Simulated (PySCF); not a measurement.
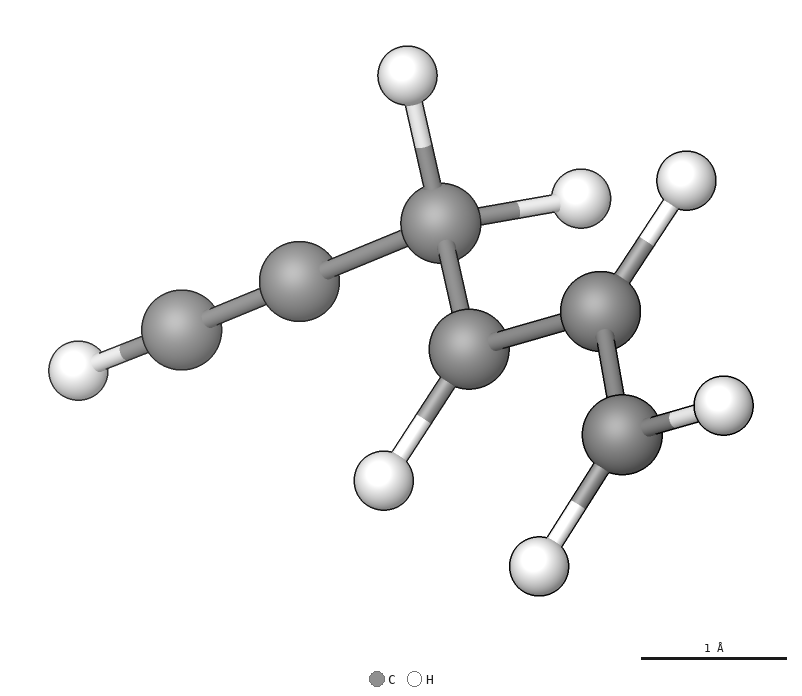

Rendered structure (ball-and-stick style). Every bond is drawn as one stick, whatever its order.

Charge +1, singlet. Geometry: an end point of a reaction path computed with GFN2-xTB.

Description:

It has 13 atoms: 6 carbon and 7 hydrogen (C₆H₇⁺). SMILES: `C#CC[CH+]C=C`. It has no ring. Among its groups: alkene, alkyne. Coordination: 2 C linear; 1 C tetrahedral; 3 C trigonal planar.

The PBE0/pcSseg-1 NMR shielding run behind this (13 atoms in its input) needed 10 s of wall time on one thread of Intel Xeon at 2.8 GHz, with a peak memory of 0.7 GiB. The host was shared with other jobs, which can slow a run.
